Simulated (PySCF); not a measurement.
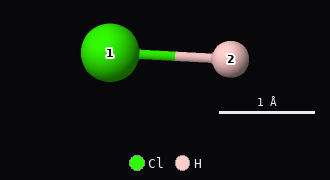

*The input geometry (ball-and-stick view, seen at an oblique angle; atoms are numbered from 1 in the order of the input).*

# Run report: HCl, frequency calculation

The run: frequency calculation of HCl. Method and program: RKS PBE0-D4/def2-TZVP, density fitting (PySCF 2.14.0).

The geometry comes from this level: PBE0-D4/def2-TZVP.

**Input**
```python
import json, numpy as np
from pyscf import gto, scf, dft, mp, cc
EV, BOHR = 27.211386245988, 0.529177210903
mol = gto.M(atom="""
Cl 0.551436 -1.546329 0.755683
H 1.010847 -0.935082 1.780790
""", basis="def2-tzvp", charge=0, spin=0, max_memory=8670, verbose=0)
def mean_field(mol, dm=None):
    mf = dft.RKS(mol, xc="pbe0").density_fit()
    mf.conv_tol = 1e-9; mf.grids.level = 4
    mf.kernel(dm0=dm)
    if not mf.converged: mf = mf.newton().run(mf.mo_coeff, mf.mo_occ)
    assert mf.converged
    return mf
def d4(mol):
    from pyscf.dispersion.dftd4 import DFTD4Dispersion
    real = gto.M(atom=[(mol.atom_pure_symbol(i), mol.atom_coord(i)) for i in range(2)], unit='B', charge=mol.charge, spin=None, basis='def2-svp', verbose=0)
    r = DFTD4Dispersion(real, xc="pbe0", atm=True).get_dispersion(grad=True); return r["energy"], r["gradient"]
def energy_and_gradient(mol, dm=None):
    mf = mean_field(mol, dm); e, g = d4(mol)
    return mf, (mf.e_tot + e) * EV, (mf.nuc_grad_method().kernel()[:2] + g) * EV / BOHR
out = {}
from pyscf.hessian import thermo
mf = mean_field(mol); n = mol.natm; h = mf.Hessian().kernel(); x0 = mol.atom_coords()
for i in range(n):
    for a in range(3):
        g = []
        for s in (1, -1):
            x = x0.copy(); x[i, a] += s * 0.005; g.append(d4(mol.set_geom_(x, unit='B', inplace=False))[1])
        h[i, :, a, :] += (g[0] - g[1]) / 0.01
for i in range(n): h[i, i] -= h[i].sum(0)  # translational sum rule: the analytic Hessian lacks the grid's response
w = thermo.harmonic_analysis(mol, h, imaginary_freq=False)['freq_wavenumber']; r = w[w > 0] * 1.239842e-4; T = [298.15, 498.15, 698.15, 898.15]
print("Vibrations: " + " ".join(f"{a:.2f}" for a in w) + f" cm⁻¹, zero-point energy {r.sum() / 2:.6f} eV")
A = [r.sum() / 2 + 8.617333e-5 * t * np.log(1 - np.exp(-r / 8.617333e-5 / t)).sum() for t in T]
out.update(energy=(mf.e_tot + d4(mol)[0]) * EV, converged=True, hessian=(h.transpose(0, 2, 1, 3).reshape(3 * n, -1) * EV / BOHR**2).round(5).tolist(), temperatures=T, free_energy=A)
out['s2'] = mf.spin_square()[0]; out['nelec'] = mol.nelec
print(f"Total energy {out['energy']:.6f} eV, <S^2> {out['s2']:.4f}")
json.dump(out, open("out.json", "w"), default=float)
```

Run on 4 threads of Arm Neoverse V1, 23 GiB of memory available, shared host.

Launch command:
```bash
OMP_NUM_THREADS=4 python run.py
```

**Output**
```
Vibrations: 2996.33 cm⁻¹, zero-point energy 0.185749 eV
Total energy -12535.321563 eV, <S^2> 0.0000
```

**Key numbers**

- outcome: converged
- total energy: −12535.3216 eV
- wall time: 2.7 s (CPU time 6.9 s)
- peak memory: 0.46 GiB
